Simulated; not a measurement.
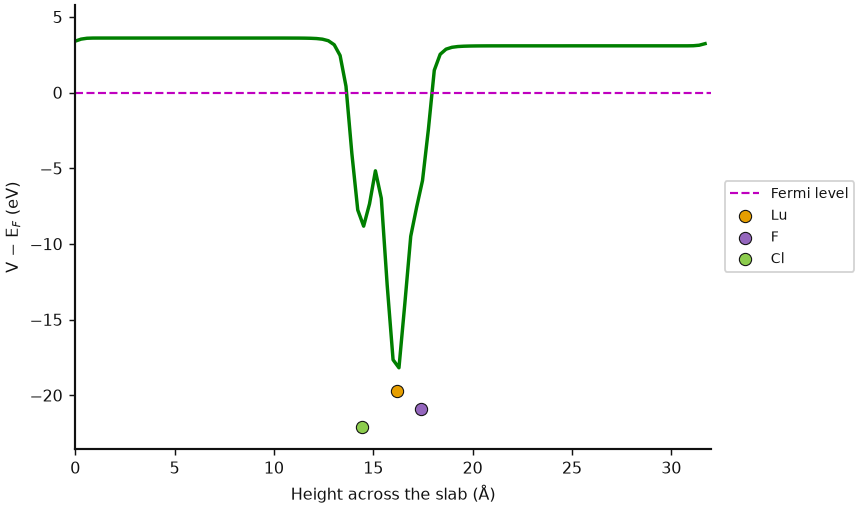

Plane-averaged electrostatic potential energy of an electron across the slab; circles at the bottom mark the heights of the atoms (positions after relaxation).

System: LuClF (slab), 3 atoms in the cell, 1T type, biaxial strain +0.020, atoms relaxed. Starting structure of the relaxation:

```xyz
3
Lattice="3.4746 0.0000 0.0000 -1.7373 3.0091 0.0000 0.0000 0.0000 32.0000" Properties=species:S:1:pos:R:3 pbc="T T T"
Lu    0.0000    0.0000   16.1728
F     0.0000    2.0061   17.4439
Cl    1.7373    1.0030   14.3833
```

Computed with an electronic-structure code: DFT PBE+D3(BJ), scalar-relativistic, plane waves, PAW, no spin polarisation, 15×15×1 k mesh, 420 eV cutoff, Gaussian smearing of 0.1 eV.

**What is the work function?**

The work function is 3.09 eV at the right face and 3.60 eV at the left.

**How thick are slab and vacuum?**

The outermost atoms are 3.0 Å apart, which leaves 29.0 Å of vacuum in a cell 32.0 Å high.

The electron count is odd and the run has no spin polarisation, so a magnetic state may lie lower. Spin-orbit coupling is left out, which matters for Lu.

Run time: the PBE+D3(BJ) relaxation behind this (3 atoms in its input) took 15 s of wall time on 4 threads of Intel Xeon 6975P-C (Granite Rapids), with a peak memory of 0.74 GiB. Launch command: `dft run input.yaml --threads 4 --pin off --max-ram 10240MiB --backend cpu --events-out ev --progress --plain --runs-dir out`. The host was shared, and the program was a development build.
